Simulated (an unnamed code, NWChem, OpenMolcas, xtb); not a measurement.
# Errors in the dipole moment

7 molecules of light elements (H to F); the dipole moment in D, computed less measured. Shapes, held fixed at every level: PBE0-D4/def2-TZVP. No vibrational averaging. Dipoles are compared by magnitude; molecules under 1 D, whose direction can flip, are left out. Programs: unnamed code, NWChem 7.3.0, OpenMolcas 26.06, xtb 6.7.1. A level may come from different programs for different species; with the same settings they agree closely. Measured values: NIST CCCBDB.

Levels: A = GFN0-xTB; B = PBE0/def2-SVPD; C = B3LYP-D4/def2-TZVPP; D = wB97M-V/def2-TZVPP.

```json
{"molecule": "NH3 (ammonia)", "measured": "1.47", "A": "+0.52", "B": "+0.07", "C": "+0.13", "D": "+0.14"}
{"molecule": "CHF3 (trifluoromethane)", "measured": "1.65", "A": "+0.32", "B": "-0.04", "C": "-0.08", "D": "-0.09"}
{"molecule": "C2H3N (isocyanomethane)", "measured": "3.85", "A": "+0.76", "B": "+0.07", "C": "+0.03", "D": "-0.04"}
{"molecule": "C2HF3 (trifluoroethylene)", "measured": "1.40", "A": "+0.13", "B": "-0.12", "C": "-0.17", "D": "-0.18"}
{"molecule": "C2H4O (acetaldehyde)", "measured": "2.69", "A": "-0.05", "B": "+0.22", "C": "+0.11", "D": "+0.11"}
{"molecule": "C2H4O (oxirane)", "measured": "1.89", "A": "-0.34", "B": "+0.03", "C": "-0.02", "D": "-0.01"}
{"molecule": "C3H5N (propanenitrile)", "measured": "4.02", "A": "+1.70", "B": "+0.10", "C": "+0.08", "D": "+0.08"}
```

Q: Sum up the errors.

A: 
```tsv
level	kind	mean error	mean absolute error	worst case
GFN0-xTB	semi-empirical	+0.434	0.546	C3H5N
PBE0/def2-SVPD	global hybrid	+0.047	0.093	C2H4O (acetaldehyde)
B3LYP-D4/def2-TZVPP	global hybrid	+0.011	0.089	C2HF3
wB97M-V/def2-TZVPP	range-separated hybrid	+0.001	0.093	C2HF3
```

On this set B3LYP-D4/def2-TZVPP has the smallest mean absolute error and GFN0-xTB the largest. GFN0-xTB is too high in 5 of 7. The levels differ in basis as well as in method. The tabulated value of C2HF3 is in doubt (older tables, estimates, or at odds with other calculations) and kept here. Over the 6 molecules whose values aren't doubted the mean absolute errors are A 0.615; B 0.088; C 0.075; D 0.078. The smallest two are near a tie. The set is small.

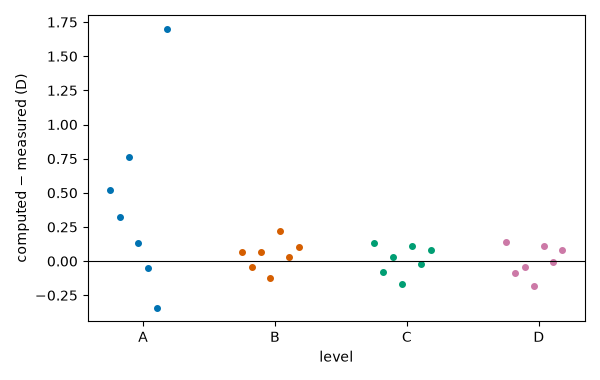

Errors of each level, one point a molecule.

Run times: wB97M-V/def2-TZVPP single point in the unnamed code (7 runs, 4 to 9 atoms), 1.8 to 5.5 s each on 2 to 4 threads; PBE0-D4/def2-TZVP vibrational analysis in the unnamed code (7 runs, 4 to 9 atoms), 7.5 to 55 s each on 2 to 4 threads. Some hosts were shared with other jobs. The unnamed code was a development build.
